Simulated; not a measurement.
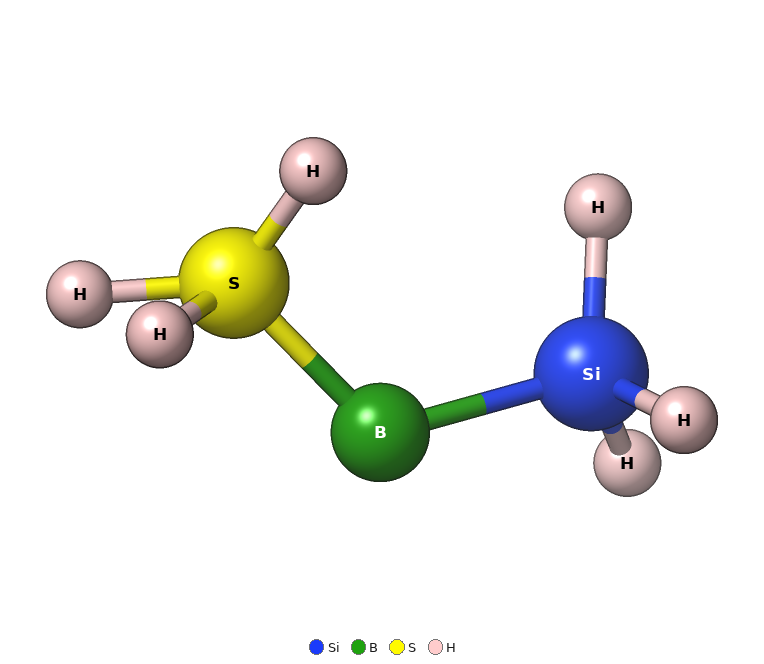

The picture shows the input geometry.

Input file:

```yaml
crystal:
  periodic: [false, false, false]
  atoms:
    - {symbol: Si, position_ang: [-0.694874, 1.144280, -0.710845]}
    - {symbol: B, position_ang: [0.006682, -0.713608, -0.360962]}
    - {symbol: S, position_ang: [0.420330, -1.266887, 1.387993]}
    - {symbol: H, position_ang: [-1.908476, 1.008817, -1.546385]}
    - {symbol: H, position_ang: [0.436219, 1.766686, -1.449411]}
    - {symbol: H, position_ang: [-0.941545, 1.831710, 0.579124]}
    - {symbol: H, position_ang: [0.540703, -2.522608, 1.896201]}
    - {symbol: H, position_ang: [0.960696, -0.168913, 1.958071]}
    - {symbol: H, position_ang: [1.558542, -1.984692, 1.259220]}
basis:
  gaussian: {orbitals: def2-SVP}
total_charge: 1
hamiltonian: {xc: pbe, dispersion: d4}
relax: {f_tol: 0.03, max_steps: 250}
```

It was started with:

```sh
dft run in.yaml --threads 2 --pin off --events-out ev --progress --plain --max-ram 4352MiB
```

Result (its end):

```
903 factors; their error is unknown
mean field -19457.64908754 eV, -715.0554150990 hartree, gradient 9.8e-6 eV, S^2 0.000000; 1 other end points of the search recorded, 0 dependent functions left out
the calculation of the forces begins
reference -19457.64912397 eV, -715.0554164376 hartree; 20, 20 occupied and 60, 60 virtual orbitals, 903 factors
Total energy: -19457.77608495 eV, -715.0600821676 hartree
Atom 0 at    -1.010221     1.435846    -1.145843 Å, force    -0.005076     0.004028    -0.006054 eV/Å
Atom 1 at    -0.121526     0.059962     0.108011 Å, force    -0.009317     0.014230     0.000222 eV/Å
Atom 2 at     1.256153    -1.332569     2.130125 Å, force     0.004767    -0.019369    -0.021546 eV/Å
Atom 3 at    -1.918364     0.665615    -2.067701 Å, force     0.006473     0.006040     0.009040 eV/Å
Atom 4 at     0.101531     2.121075    -1.895764 Å, force    -0.000138    -0.006058     0.001872 eV/Å
Atom 5 at    -1.773052     2.398815    -0.274833 Å, force     0.001318    -0.009490    -0.001060 eV/Å
Atom 6 at     0.119613    -2.088032     2.103468 Å, force     0.003057     0.002767    -0.001566 eV/Å
Atom 7 at     1.901721    -2.244431     3.018635 Å, force    -0.003830     0.009793     0.010612 eV/Å
Atom 8 at     1.822422    -1.921496     1.036910 Å, force     0.002746    -0.001942     0.008480 eV/Å
Dipole moment:     0.418762    -0.819623     0.558948 e Å
```

Time and hardware: the run behind this (9 atoms in its input) took 26 s of wall time on 2 threads of Arm Neoverse V1. The host was shared, and the program was a development build.
